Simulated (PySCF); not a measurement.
Run report: C$_{2}$H$_{2}$F$_{2}$O$_{2}$, spin–spin coupling calculation

- system: C$_{2}$H$_{2}$F$_{2}$O$_{2}$ (difluoroacetic acid), SMILES O=C(O)C(F)F
- method: HCTH407/6-311+G(2d,p) indirect spin-spin coupling, non-relativistic, gas phase (PySCF 2.14.0)

The geometry comes from this level: GFN2-xTB. Figures and captions count atoms from 1; the log counts them from 0 in places.

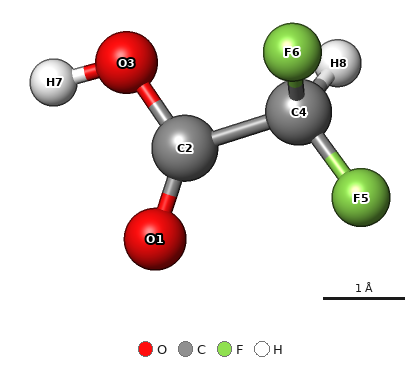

The structure (ball-and-stick view, seen at a tilt; atoms are numbered from 1 in the order of the input). Bond lengths as drawn: C–C 1.55 Å, C–F 1.34 to 1.35 Å, C–H 1.10 Å, C–O 1.19 to 1.33 Å and H–O 0.97 Å.

**The input**
```
{"job": {"kind": "j", "xc": "HCTH407", "basis": "6-311+G(2d,p)"}, "charge": 0, "multiplicity": 1}
O      0.957385    -1.341143    -0.575773
C      0.551882    -0.330994    -0.091222
O      1.297734     0.601774     0.485292
C     -0.935787     0.082146    -0.017879
F     -1.721411    -0.870277    -0.546632
F     -1.134736     1.213763    -0.729360
H      2.243888     0.384845     0.429279
H     -1.249899     0.269298     1.021732
```

The first line tells a small driver script what to run in PySCF; the rest is the geometry in Å.

Launched with:
```bash
OMP_NUM_THREADS=1 python <driver script> task.json out
```

**Output**
```
coarse grid: 7760 points
cycle   1  E = -427.2941168403  dE =  1.105e+00  |g| = 1.265e+00  |ddm| = 2.474e+00
cycle   2  E = -425.9455951272  dE =  1.349e+00  |g| = 2.932e+00  |ddm| = 2.714e+00
cycle   3  E = -427.4871382493  dE = -1.542e+00  |g| = 6.238e-01  |ddm| = 2.267e+00
cycle   4  E = -427.5558314328  dE = -6.869e-02  |g| = 2.138e-01  |ddm| = 4.595e-01
cycle   5  E = -427.5634702600  dE = -7.639e-03  |g| = 5.337e-02  |ddm| = 1.470e-01
cycle   6  E = -427.5640970857  dE = -6.268e-04  |g| = 1.206e-02  |ddm| = 4.917e-02
cycle   7  E = -427.5641289276  dE = -3.184e-05  |g| = 1.711e-03  |ddm| = 9.709e-03
cycle   8  E = -427.5641294209  dE = -4.932e-07  |g| = 6.530e-04  |ddm| = 1.708e-03
final grid: 78784 points
cycle   9  E = -427.5920467628  dE = -1.284e-04  |g| = 1.393e-02  |ddm| = 6.112e-02
cycle  10  E = -427.5919923516  dE =  5.441e-05  |g| = 2.330e-02  |ddm| = 1.923e-02
cycle  11  E = -427.5920703288  dE = -7.798e-05  |g| = 1.822e-03  |ddm| = 1.255e-02
cycle  12  E = -427.5920707925  dE = -4.637e-07  |g| = 8.231e-04  |ddm| = 1.446e-03
cycle  13  E = -427.5920709240  dE = -1.315e-07  |g| = 3.073e-04  |ddm| = 6.566e-04
cycle  14  E = -427.5920709403  dE = -1.626e-08  |g| = 8.897e-05  |ddm| = 2.073e-04
cycle  15  E = -427.5920709415  dE = -1.217e-09  |g| = 3.425e-05  |ddm| = 5.939e-05
cycle  16  E = -427.5920709417  dE = -2.074e-10  |g| = 4.855e-06  |ddm| = 2.010e-05
```

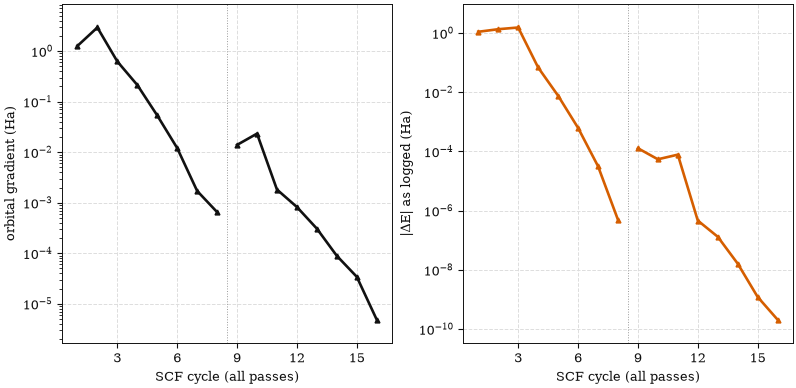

Convergence of the self-consistent field: orbital gradient and size of the energy change against the SCF cycle. The dotted line marks the change from a coarse to the final integration grid. The first 8 cycles use a coarse grid, the final grid takes over at cycle 9, and the field converges after 16 cycles in all.

```
converged SCF energy = -427.5920709417

Indirect spin-spin couplings (Hz)
  i      j    bonds     total        FC       PSO       DSO        SD
  0 O    1 C    1     35.836    26.541    11.696    -0.122    -2.279
  0 O    2 O    2     -9.191    -3.113    -6.923    -0.038     0.883
  0 O    3 C    2     -2.495    -1.728    -0.235     0.008    -0.540
  0 O    4 F    3     -1.164    -1.091     0.178    -0.002    -0.249
  0 O    5 F    3      8.837     0.374     6.868     0.188     1.407
  0 O    6 H    3      1.684    -1.072     2.291     0.065     0.400
  0 O    7 H    3     -0.581    -0.428    -0.302     0.257    -0.107
  1 C    2 O    1     37.210    31.153     6.201    -0.164     0.020
  1 C    3 C    1     72.282    71.913    -0.885     0.432     0.821
  1 C    4 F    2     18.344    17.608    -0.584     0.184     1.136
  1 C    5 F    2     11.207    16.374    -5.560     0.230     0.163
  1 C    6 H    2     -6.458    -4.878    -0.935    -0.501    -0.145
  1 C    7 H    2      3.569     3.439    -0.167     0.230     0.068
  2 O    3 C    2    -27.994   -28.070     0.045    -0.039     0.070
  2 O    4 F    3      0.800     0.671     0.288     0.214    -0.373
  2 O    5 F    3      1.479     1.092     0.169    -0.021     0.240
  2 O    6 H    1    -63.479   -54.246    -8.546    -0.413    -0.274
  2 O    7 H    3      1.512     1.538     0.011    -0.055     0.019
  3 C    4 F    1   -336.999  -327.212   -20.140     1.093     9.259
  3 C    5 F    1   -336.819  -337.275   -11.832     1.104    11.184
  3 C    6 H    3     10.507    10.558     0.533    -0.629     0.045
  3 C    7 H    1    151.518   150.951    -1.060     1.545     0.082
  4 F    5 F    2    160.648   -41.204   119.011    -0.585    83.427
  4 F    6 H    4      3.054     3.747     1.356    -2.072     0.023
  4 F    7 H    2     44.726    48.937     0.131    -0.925    -3.418
  5 F    6 H    4     -1.110    -0.908     1.803    -2.007     0.002
  5 F    7 H    2     42.621    45.708     1.334    -0.837    -3.584
  6 H    7 H    4     -1.028    -0.768     2.195    -2.447    -0.008
```

**Summary**

```csv
quantity,value
outcome,converged
total energy,−427.592071 hartree
HOMO,−7.36 eV
LUMO,−2.17 eV
dipole moment,2.82 D
hardware,"1 CPU thread, shared host"
wall time,22 s
peak memory,0.49 GiB
```

Settings chosen away from the usual ones: HCTH407/6-311+G(2d,p).

Hardware used: one thread of Arm Neoverse V2. The machine was shared with other jobs.
